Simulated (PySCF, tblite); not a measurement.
**C5H12AlAsO: geometry, infrared bands and NMR shifts**

What infrared bands and NMR shifts should C5H12AlAsO (`[H][As@OH25+]([H])(CC)[AlH2-][C](=C)C=O`) show?

Programs: tblite 0.8.0 and PySCF 2.14.0, with density-fitted response routines of our own. Each step states its level of theory. These are calculated values for one molecule in the gas phase, unless marked as measured. Atoms are numbered from 0 throughout.

## 1. The starting structure

20 atoms, charge 0, multiplicity 1; geometry from: force field or distance geometry start.

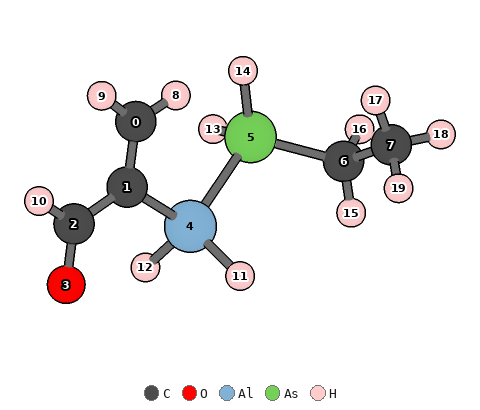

The starting geometry (carbon dark grey, oxygen red, aluminium light blue, arsenic green, hydrogen pink), atoms numbered.

## 2. Relaxing the molecule with GFN2-xTB

The job: settings as JSON, then the geometry in Å.

```
{"job": {"kind": "relax", "xc": "GFN2-xTB", "basis": "xTB"}, "charge": 0, "multiplicity": 1}
C     -2.332100    -0.982200     0.617600
C     -2.440100    -0.203400    -0.483000
C     -3.690100    -0.118200    -1.192200
O     -3.783600     0.605400    -2.210700
Al    -0.814400     0.758200    -1.015700
As     0.812300     0.708600     0.824400
C      2.663800     0.592500     0.176600
C      3.137100    -0.824600    -0.045100
H     -1.386300    -1.025000     1.124500
H     -3.210100    -1.548400     0.986300
H     -4.589800    -0.661000    -0.875800
H     -0.209700     0.150400    -2.352400
H     -1.280900     2.280100    -1.281800
H      0.640700     2.091800     1.547000
H      0.424600    -0.407600     1.825300
H      2.868200     1.152100    -0.718100
H      3.317100     1.003600     1.003900
H      2.648700    -1.574100     0.634400
H      4.231600    -0.859600     0.118800
H      2.987700    -1.127900    -1.096800
```

Started as:

```
$ OMP_NUM_THREADS=1 python probes_run.py task.json out
```

The driver reads the jobs from task.json and runs them one after another.

What it wrote:

```text
step      E/eV     max force
  0    -658.40429    3.533
  1    -658.74864    3.659
  2    -659.03926    1.866
  3    -659.39410    1.106
  4    -659.69414    1.843
  5    -659.85104    1.043
  6    -659.92434    0.722
  7    -659.97601    0.540
  8    -660.01062    0.495
  9    -660.04954    0.586
 10    -660.09191    0.639
 11    -660.13245    0.505
 12    -660.17837    0.659
 13    -660.23323    0.710
 14    -660.28983    0.658
 15    -660.34106    0.620
 16    -660.38125    0.520
 17    -660.40878    0.450
 18    -660.43104    0.359
 19    -660.45372    0.389
 20    -660.47645    0.449
 21    -660.49810    0.419
 22    -660.51715    0.323
 23    -660.53352    0.338
 24    -660.54747    0.344
 25    -660.55850    0.241
 26    -660.56523    0.207
 27    -660.57043    0.188
 28    -660.57594    0.162
 29    -660.58446    0.227
 30    -660.59281    0.224
 31    -660.60213    0.259
 32    -660.60994    0.240
 33    -660.61730    0.178
 34    -660.62484    0.248
 35    -660.63495    0.274
 36    -660.64662    0.228
 37    -660.65793    0.250
 38    -660.66847    0.246
 39    -660.67728    0.176
 40    -660.68235    0.192
 41    -660.68625    0.163
 42    -660.69041    0.158
 43    -660.69459    0.173
 44    -660.69945    0.186
 45    -660.70627    0.255
 46    -660.71384    0.286
 47    -660.72062    0.190
 48    -660.72754    0.175
 49    -660.73625    0.241
 50    -660.75069    0.493
 51    -660.77379    0.679
 52    -660.79770    0.584
 53    -660.80140    0.528
 54    -660.83061    0.380
 55    -660.84083    0.356
 56    -660.85252    0.220
 57    -660.87826    0.359
 58    -660.89452    0.303
 59    -660.90525    0.413
 60    -660.91191    0.304
 61    -660.91912    0.320
 62    -660.93052    0.218
 63    -660.93678    0.218
 64    -660.94681    0.231
 65    -660.95737    0.392
 66    -660.97141    0.495
 67    -660.98667    0.532
 68    -661.00085    0.508
 69    -661.01230    0.324
 70    -661.02552    0.296
 71    -661.05405    0.420
 72    -661.09605    0.578
 73    -661.13417    0.902
 74    -661.19722    0.790
 75    -661.29074    0.766
 76    -661.33663    0.920
 77    -661.39530    0.715
 78    -661.47084    0.695
 79    -661.52426    1.036
 80    -661.57664    1.119
 81    -661.61700    0.976
 82    -661.64449    0.592
 83    -661.66943    0.397
 84    -661.68866    0.554
 85    -661.70745    0.419
 86    -661.72752    0.338
 87    -661.74019    0.414
 88    -661.74927    0.467
 89    -661.76138    0.329
 90    -661.77271    0.267
 91    -661.77964    0.178
 92    -661.78366    0.135
 93    -661.78678    0.123
 94    -661.79027    0.137
 95    -661.79389    0.144
 96    -661.79775    0.156
 97    -661.80149    0.124
 98    -661.80453    0.111
 99    -661.80672    0.101
100    -661.80832    0.092
101    -661.80956    0.090
102    -661.81062    0.051
103    -661.81143    0.049
104    -661.81206    0.068
105    -661.81268    0.064
106    -661.81334    0.050
107    -661.81396    0.045
108    -661.81451    0.047
109    -661.81501    0.047
110    -661.81552    0.055
111    -661.81611    0.063
112    -661.81677    0.061
113    -661.81742    0.068
114    -661.81796    0.057
115    -661.81833    0.046
116    -661.81862    0.036
117    -661.81892    0.042
118    -661.81928    0.051
119    -661.81969    0.058
120    -661.82012    0.064
121    -661.82054    0.055
122    -661.82099    0.059
123    -661.82152    0.068
124    -661.82208    0.054
125    -661.82257    0.053
126    -661.82293    0.049
127    -661.82322    0.046
128    -661.82349    0.030
129    -661.82371    0.033
130    -661.82386    0.036
131    -661.82398    0.024
132    -661.82412    0.023
133    -661.82430    0.040
134    -661.82456    0.047
135    -661.82497    0.082
136    -661.82555    0.073
137    -661.82628    0.088
138    -661.82703    0.057
139    -661.82771    0.060
140    -661.82829    0.067
141    -661.82893    0.081
142    -661.82971    0.094
143    -661.83064    0.077
144    -661.83174    0.124
145    -661.83311    0.149
146    -661.83448    0.126
147    -661.83551    0.085
148    -661.83599    0.062
149    -661.83637    0.044
150    -661.83667    0.040
151    -661.83707    0.034
152    -661.83773    0.048
153    -661.83828    0.049
154    -661.83897    0.077
155    -661.83963    0.065
156    -661.84024    0.096
157    -661.84083    0.063
158    -661.84156    0.051
159    -661.84214    0.087
160    -661.84271    0.053
161    -661.84314    0.050
162    -661.84354    0.035
163    -661.84396    0.040
164    -661.84451    0.059
165    -661.84517    0.057
166    -661.84592    0.086
167    -661.84663    0.075
168    -661.84716    0.069
169    -661.84748    0.081
170    -661.84806    0.081
171    -661.84864    0.073
172    -661.84928    0.042
173    -661.84977    0.061
174    -661.85024    0.086
175    -661.85073    0.081
176    -661.85114    0.042
177    -661.85140    0.046
178    -661.85154    0.036
179    -661.85167    0.036
180    -661.85186    0.029
181    -661.85206    0.045
182    -661.85226    0.056
183    -661.85246    0.052
184    -661.85271    0.042
185    -661.85305    0.040
186    -661.85351    0.043
187    -661.85409    0.068
188    -661.85471    0.073
189    -661.85540    0.074
190    -661.85606    0.073
191    -661.85687    0.089
192    -661.85781    0.090
193    -661.85886    0.095
194    -661.85967    0.078
195    -661.86074    0.111
196    -661.86158    0.109
197    -661.86302    0.081
198    -661.86376    0.093
199    -661.86433    0.048
200    -661.86463    0.064
201    -661.86495    0.044
202    -661.86530    0.044
203    -661.86579    0.067
204    -661.86605    0.064
205    -661.86639    0.054
206    -661.86669    0.041
207    -661.86702    0.043
208    -661.86719    0.038
209    -661.86742    0.038
210    -661.86757    0.034
211    -661.86770    0.030
212    -661.86784    0.030
213    -661.86800    0.036
214    -661.86815    0.038
215    -661.86833    0.043
216    -661.86855    0.045
217    -661.86883    0.049
218    -661.86913    0.043
219    -661.86941    0.036
220    -661.86966    0.043
221    -661.86988    0.043
222    -661.87005    0.036
223    -661.87014    0.030
224    -661.87021    0.023
225    -661.87026    0.023
226    -661.87031    0.021
227    -661.87036    0.017
228    -661.87042    0.018
229    -661.87047    0.018
230    -661.87050    0.014
231    -661.87054    0.015
232    -661.87060    0.017
233    -661.87069    0.026
234    -661.87080    0.033
235    -661.87094    0.034
236    -661.87107    0.030
237    -661.87119    0.022
238    -661.87128    0.022
239    -661.87135    0.022
240    -661.87141    0.019
241    -661.87145    0.019
242    -661.87148    0.016
243    -661.87152    0.012
244    -661.87155    0.013
245    -661.87157    0.014
246    -661.87159    0.010
247    -661.87161    0.007
```

The steps of the relaxation: (not every step is listed)

| step | energy from step 0 (eV) | largest force (eV/Å) |
| --- | --- | --- |
| 0 | 0.0000 | 3.5332 |
| 1 | -0.3444 | 3.6594 |
| 2 | -0.6350 | 1.8656 |
| 3 | -0.9898 | 1.1061 |
| 4 | -1.2899 | 1.8426 |
| 5 | -1.4468 | 1.0428 |
| 6 | -1.5201 | 0.7216 |
| 7 | -1.5717 | 0.5402 |
| 8 | -1.6063 | 0.4952 |
| 31 | -2.1978 | 0.2593 |
| 54 | -2.4263 | 0.3804 |
| 77 | -2.9910 | 0.7150 |
| 100 | -3.4040 | 0.0924 |
| 123 | -3.4172 | 0.0680 |
| 146 | -3.4302 | 0.1257 |
| 169 | -3.4432 | 0.0806 |
| 192 | -3.4535 | 0.0901 |
| 215 | -3.4640 | 0.0429 |
| 238 | -3.4670 | 0.0218 |
| 242 | -3.4672 | 0.0160 |
| 243 | -3.4672 | 0.0122 |
| 244 | -3.4673 | 0.0128 |
| 245 | -3.4673 | 0.0136 |
| 246 | -3.4673 | 0.0102 |
| 247 | -3.4673 | 0.0067 |

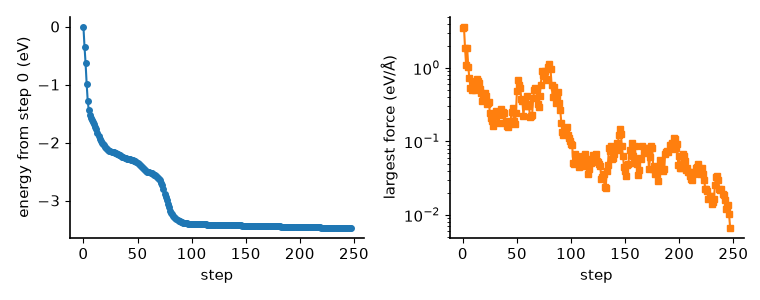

Energy and largest force along the relaxation.

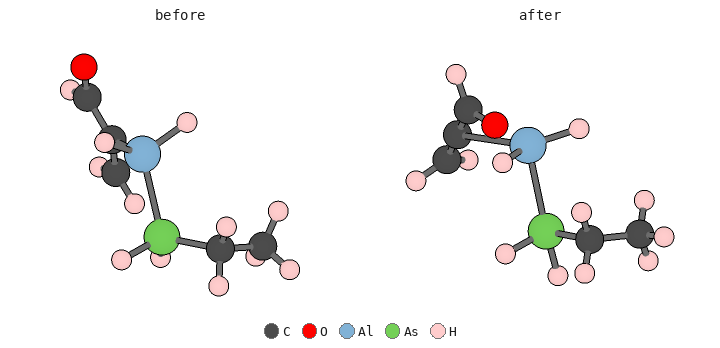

Before and after, at one scale.

Distances of close pairs at the start and the end, largest changes first:

| bond | before (Å) | after (Å) | change (Å) |
| --- | --- | --- | --- |
| C1–Al4 | 1.962 | 3.875 | +1.913 |
| O3–Al4 | 3.204 | 1.652 | -1.552 |
| Al4–As5 | 2.457 | 2.601 | +0.145 |
| C1–C2 | 1.440 | 1.301 | -0.139 |
| C2–O3 | 1.253 | 1.356 | +0.104 |
| As5–H13 | 1.570 | 1.494 | -0.076 |
| C0–C1 | 1.353 | 1.295 | -0.057 |
| Al4–H12 | 1.614 | 1.560 | -0.054 |

The final coordinates are the input of the step that follows.

## 3. Vibrational analysis with GFN2-xTB

The job: settings as JSON, then the geometry in Å.

```
{"job": {"kind": "ir", "xc": "GFN2-xTB", "basis": "xTB"}, "charge": 0, "multiplicity": 1}
C     -3.941514    -1.424600     1.240190
C     -3.601917    -0.797431     0.159088
C     -3.254572    -0.165319    -0.923877
O     -2.003414     0.298718    -1.167117
Al    -0.457302     0.822502    -1.423148
As     0.868261     0.227999     0.734468
C      2.598439     0.790656    -0.019687
C      3.380780    -0.415744    -0.529283
H     -4.319197    -0.903452     2.107050
H     -3.881429    -2.499926     1.318492
H     -3.973732     0.028281    -1.714758
H      0.451764     0.052376    -2.416519
H     -0.178921     2.331651    -1.144581
H      0.614120     1.476188     1.515224
H      1.425375    -0.456776     1.961483
H      2.368778     1.462936    -0.854658
H      3.184636     1.348684     0.716315
H      3.609726    -1.097757     0.292021
H      4.316242    -0.109791    -0.995471
H      2.788730    -0.958516    -1.267965
```

What it wrote:

```text
mode    cm-1     km/mol
  1      10.3      0.01
  2      24.7      0.38
  3      37.0      0.91
  4      66.9      0.86
  5      90.3      0.78
  6     109.1      1.20
  7     181.2      0.38
  8     194.0      7.36
  9     203.6      1.78
 10     231.9      0.35
 11     234.4      0.93
 12     249.0      8.99
 13     264.3      2.34
 14     389.1     37.21
 15     460.9     38.77
 16     500.6      0.58
 17     552.6     31.32
 18     589.0      0.07
 19     616.7    334.40
 20     652.2    329.52
 21     703.0     30.13
 22     713.3     47.80
 23     783.8     56.35
 24     815.0    336.59
 25     829.1      8.69
 26     876.5     14.48
 27     970.1    159.31
 28     982.3     35.22
 29     988.5      0.42
 30    1006.5      9.40
 31    1067.9      6.12
 32    1087.8    113.94
 33    1218.1      4.10
 34    1235.6      3.32
 35    1254.5    173.95
 36    1324.4    183.72
 37    1403.3      7.40
 38    1435.0      0.98
 39    1448.4     92.00
 40    1484.9      2.23
 41    1490.5      6.97
 42    1701.6    333.32
 43    1749.8    193.81
 44    1842.9    779.03
 45    1965.5    577.38
 46    2084.6     14.87
 47    2903.2     37.00
 48    2927.5     26.92
 49    2980.1     35.28
 50    2983.6     41.56
 51    2990.4     20.22
 52    3016.3     35.66
 53    3056.5     25.19
 54    3059.2     20.99
```

The strongest bands and the atoms that carry them (share of the mass-weighted mode):

| cm⁻¹ | km/mol | atoms |
| --- | --- | --- |
| 617 | 334.4 | H14 31 %, H12 18 %, H16 13 %, H11 12 % |
| 652 | 329.5 | H12 32 %, H11 25 %, H14 14 % |
| 815 | 336.6 | H12 38 %, H11 35 %, Al4 15 % |
| 1324 | 183.7 | C2 30 %, H9 21 %, H8 21 %, H10 15 % |
| 1702 | 333.3 | H12 90 % |
| 1750 | 193.8 | H11 90 % |
| 1843 | 779.0 | H14 99 % |
| 1966 | 577.4 | H13 98 % |

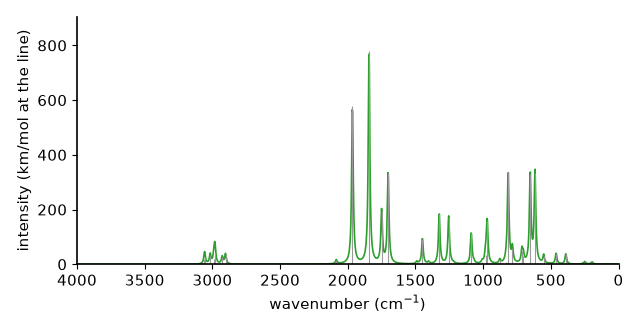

The infrared spectrum from these modes, unscaled. Lines are broadened to a width of 14 cm⁻¹ (Lorentzian).

The optimised geometry no longer has the bonds of the starting formula, so what follows describes that rearranged structure.

## 4. Shielding tensors: PBE0/pcSseg-1

The job, as its differences from that of step 3:

```diff
@@ -1,2 +1,2 @@
-{"job": {"kind": "ir", "xc": "GFN2-xTB", "basis": "xTB"}, "charge": 0, "multiplicity": 1}
+{"job": {"kind": "nmr", "xc": "PBE0", "basis": "pcSseg-1"}, "charge": 0, "multiplicity": 1}
 C     -3.941514    -1.424600     1.240190
```

With the program's defaults for keys left out, this is: GIAO PBE0/pcSseg-1 NMR shielding, non-relativistic, gas phase.

What it wrote:

```text
coarse grid: 74432 points
cycle   1  E = -2750.1026520818  dE = -3.193e-02  |g| = 1.031e+00  |ddm| = 4.187e+00
cycle   2  E = -2749.8868344668  dE =  2.158e-01  |g| = 1.401e+00  |ddm| = 1.944e+00
cycle   3  E = -2750.2163196482  dE = -3.295e-01  |g| = 3.251e-01  |ddm| = 1.541e+00
cycle   4  E = -2750.2344782619  dE = -1.816e-02  |g| = 9.779e-02  |ddm| = 2.972e-01
cycle   5  E = -2750.2362917633  dE = -1.814e-03  |g| = 3.429e-02  |ddm| = 9.914e-02
cycle   6  E = -2750.2365866095  dE = -2.948e-04  |g| = 7.236e-03  |ddm| = 2.978e-02
cycle   7  E = -2750.2365956827  dE = -9.073e-06  |g| = 1.799e-03  |ddm| = 7.297e-03
final grid: 156680 points
cycle   8  E = -2750.2365858866  dE =  7.510e-07  |g| = 2.651e-03  |ddm| = 4.496e-03
cycle   9  E = -2750.2365834949  dE =  2.392e-06  |g| = 4.134e-03  |ddm| = 5.423e-03
cycle  10  E = -2750.2365875725  dE = -4.078e-06  |g| = 2.944e-04  |ddm| = 3.136e-03
cycle  11  E = -2750.2365875956  dE = -2.308e-08  |g| = 4.440e-05  |ddm| = 2.985e-04
cycle  12  E = -2750.2365875960  dE = -3.447e-10  |g| = 1.140e-05  |ddm| = 3.921e-05
converged SCF energy = -2750.2365875960

GIAO shielding tensors (ppm)
atom      isotropic    diamagn.    paramagn.     s11        s22        s33       span
  0 C       97.181     260.111    -162.930     14.009    106.420    171.114    157.105
  1 C      -35.560     268.456    -304.016    -55.552    -54.500      3.372     58.924
  2 C       61.076     246.130    -185.055     -7.481     76.222    114.486    121.967
  3 O      246.830     405.206    -158.376    160.635    284.630    295.225    134.590
  4 Al     448.150     797.824    -349.674    401.484    440.612    502.353    100.869
  5 As    1712.640    2883.459   -1170.819   1512.781   1734.198   1890.940    378.158
  6 C      174.519     251.399     -76.880    160.888    177.187    185.482     24.594
  7 C      170.970     248.454     -77.485    160.371    164.885    187.654     27.283
  8 H       26.236      29.538      -3.302     24.485     24.910     29.313      4.828
  9 H       26.233      30.447      -4.214     24.447     24.955     29.295      4.848
 10 H       24.339      23.873       0.466     21.143     22.883     28.991      7.848
 11 H       27.319      31.683      -4.365     23.058     27.364     31.535      8.477
 12 H       27.203      31.830      -4.628     23.204     26.870     31.535      8.331
 13 H       27.989      34.339      -6.350     21.552     22.189     40.226     18.674
 14 H       27.695      33.098      -5.404     20.487     23.245     39.353     18.866
 15 H       29.829      32.555      -2.727     24.139     28.694     36.653     12.514
 16 H       29.598      30.953      -1.355     23.093     28.128     37.572     14.479
 17 H       30.782      30.304       0.478     25.700     29.347     37.299     11.600
 18 H       30.130      26.934       3.195     25.139     26.695     38.555     13.416
 19 H       30.263      31.360      -1.097     25.178     29.881     35.731     10.552
```

Wall time 95 s (1 thread of Arm Neoverse N1, shared host); peak memory 0.97 GiB.

The references, computed at this level on geometries of the same kind, shield at (ppm): 1H TMS 31.72, 13C TMS 186.9, 17O H2O 336.1, 27Al AlH4- 490.0, 75As AsH3 1989. Their shielding less the atom's gives the shift. The references are single molecules in the gas phase, so shifts against H2O, NH3, PH3, H3PO4 or CFCl3 are not on the usual liquid scales and can be off by tens of ppm. Shifts against hydride references such as AlH4− lie on their own scale. Each atom is listed at this fixed geometry, with no averaging over motion; a spectrum would average atoms that exchange fast.

| atoms | σ (ppm) | δ (ppm) |
| --- | --- | --- |
| C1 | -35.6 | 222.5 |
| C2 | 61.1 | 125.8 |
| C0 | 97.2 | 89.7 |
| C7 | 171.0 | 16.0 |
| C6 | 174.5 | 12.4 |
| H10 | 24.34 | 7.38 |
| H9 | 26.23 | 5.48 |
| H8 | 26.24 | 5.48 |
| H12 | 27.20 | 4.51 |
| H11 | 27.32 | 4.40 |
| H14 | 27.69 | 4.02 |
| H13 | 27.99 | 3.73 |
| H16 | 29.60 | 2.12 |
| H15 | 29.83 | 1.89 |
| H18 | 30.13 | 1.59 |
| H19 | 30.26 | 1.45 |
| H17 | 30.78 | 0.93 |
| O3 | 246.8 | 89.2 |
| Al4 | 448.1 | 41.8 |
| As5 | 1713 | 276 |

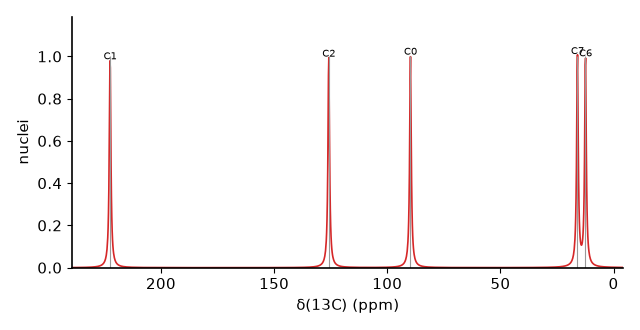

13C lines at the computed shifts, without couplings. Lines are broadened to a width of 0.84 ppm (Lorentzian).

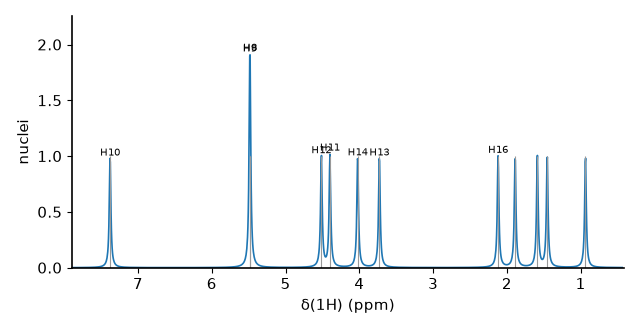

1H lines at the computed shifts, without couplings. Lines are broadened to a width of 0.03 ppm (Lorentzian).

The run also stored atomic charges by several schemes (e):

| atoms | Mulliken | IAO | Hirshfeld | ESP fit |
| --- | --- | --- | --- | --- |
| C0 | -0.13 | -0.34 | -0.11 | -0.47 |
| C1 | -0.27 | -0.06 | -0.05 | 0.09 |
| C2 | 0.21 | 0.04 | 0.01 | -0.29 |
| O3 | -0.70 | -0.61 | -0.28 | -0.27 |
| Al4 | 0.98 | 0.70 | 0.38 | 0.75 |
| As5 | -0.14 | 0.36 | 0.26 | 0.01 |
| C6 | -0.40 | -0.41 | -0.10 | 0.01 |
| C7 | -0.28 | -0.42 | -0.12 | -0.21 |

ESP fit charges:

C0 -0.47; C1 0.09; C2 -0.29; O3 -0.27; Al4 0.75; As5 0.01; C6 0.01; C7 -0.21; H8 0.20; H9 0.19; H10 0.21; H11 -0.30; H12 -0.29; H13 0.02; H14 0.07; H15 0.04; H16 0.03; H17 0.06; H18 0.07; H19 0.07

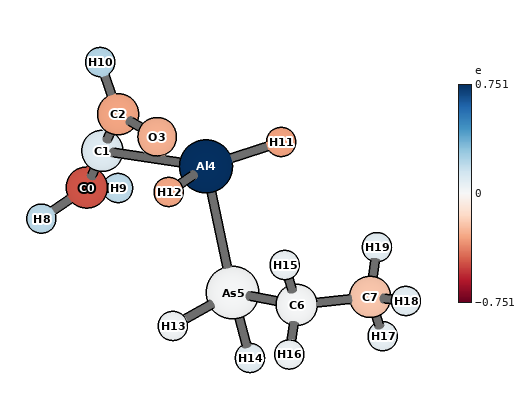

ESP fit charges, as colours on the atoms.

Mayer bond orders: C0–C1 2.08, C1–C2 1.87, C2–O3 0.97, C1–Al4 0.01, Al4–As5 0.21, As5–C6 1.02, C6–C7 1.02.

## 5. Summary of results

```
                                 quantity                                                                       value
strongest single infrared mode (GFN2-xTB)                                                       1843 cm⁻¹, 779 km/mol
             zero-point energy (GFN2-xTB)                                                               88.7 kcal/mol
   13C shifts against TMS (PBE0/pcSseg-1)                                          222.5, 125.8, 89.7, 16.0, 12.4 ppm
    1H shifts against TMS (PBE0/pcSseg-1)  7.38, 5.48, 5.48, 4.51, 4.40, 4.02, 3.73, 2.12, 1.89, 1.59, 1.45, 0.93 ppm
   17O shifts against H2O (PBE0/pcSseg-1)                                                                    89.2 ppm
27Al shifts against AlH4- (PBE0/pcSseg-1)                                                                    41.8 ppm
 75As shifts against AsH3 (PBE0/pcSseg-1)                                                                     276 ppm
```

What this shows: Relaxing lowered the energy by 3.467 eV in 247 steps; the close pair that moved most is C1–Al4, from 1.962 to 3.875 Å. All 54 modes are real, so the xTB geometry is a minimum. The strongest single mode, at 1843 cm⁻¹, moves mainly H14. Unscaled tight-binding wavenumbers are off by several per cent, some by more. Its intensities can rank the bands wrongly. The structure rearranged or came apart on optimisation; the results belong to the end geometry, not to the formula as drawn. Shifts at one fixed geometry are not the observed spectrum, which averages over the motion. At PBE0/pcSseg-1: The largest span, 378 ppm, is at As5, where the paramagnetic term is -1171 ppm. Spin-orbit coupling is left out, which matters for shieldings and couplings at and beside the heavy atoms.
